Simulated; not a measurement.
**Abstraction of H: C2H2F2Si + B(CH3)(SH) → C2HF2Si + BH(CH3)(SH)**

Species: C2H2F2Si `C#C[SiH](F)F`, singlet; B(CH3)(SH), doublet; C2HF2Si `C#C[Si](F)F`, doublet; BH(CH3)(SH), singlet. A radical takes H: the energy is the difference in strength between the Si–H bond broken and the B–H bond made.

Shapes, held fixed at every level: PBE0-D4/def2-TZVP. Flexible molecules stand in one conformer, not always the lowest. Programs: an electronic-structure code. The zero-point and thermal change to 298 K, harmonic and unscaled (PBE0-D4/def2-TZVP), is +3.0 kJ/mol.

```csv
level,kind,ΔH(298 K) (kJ/mol),less CCSD(T)/CBS estimate,core time (sum over the molecules)
HF/def2-TZVPP,Hartree–Fock,-12.4,+6.6,–
r2SCAN-D4/def2-TZVPP,meta-GGA,-21.8,-2.8,46 s
B3LYP-D4/def2-TZVPP,global hybrid,-25.6,-6.6,32 s
BHLYP-D4/def2-TZVPP,global hybrid,-19.9,-0.9,26 s
wB97M-V/def2-TZVPP,range-separated hybrid,-23.4,-4.4,89 s
CCSD/def2-SVP,coupled cluster or CI,-18.3,+0.7,–
CCSD(T)/def2-TZVPP,coupled cluster or CI,-19.5,-0.5,11 min
CCSD(T)/CBS estimate,coupled cluster or CI,-19.0,0.0,14 min
```

The highest level, CCSD(T)/CBS estimate, gives ΔH(298 K) = -19.0 kJ/mol; the levels span -25.6 to -12.4. The column of differences is taken from that level and isn't an error. No measured value is set beside it here. Open shells run unrestricted. The CBS estimate extrapolates MP2 from def2-TZVPP and def2-QZVPP and adds CCSD(T) − MP2 in the triple-zeta set, cores frozen. Core time is wall time times threads, on shared x86 and Arm servers, and rough.

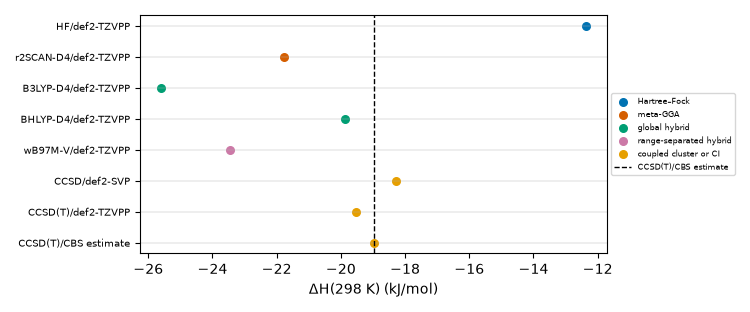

The values of the table, level by level.

Time and hardware: 28 of the runs behind this (inputs of 6 to 8 atoms) needed 1.2 s to 2.4 min of wall time each (median 4.8 s), on 2 to 4 threads of Arm Neoverse V1 (where recorded). Of these: CCSD(T)/def2-SVP single point (4 runs), 1.2 to 5.5 s each; PBE0-D4/def2-TZVP vibrational analysis (4 runs), 55 to 67 s each. Each time covers all that its run computed. Some hosts were shared with other jobs. The program was a development build.
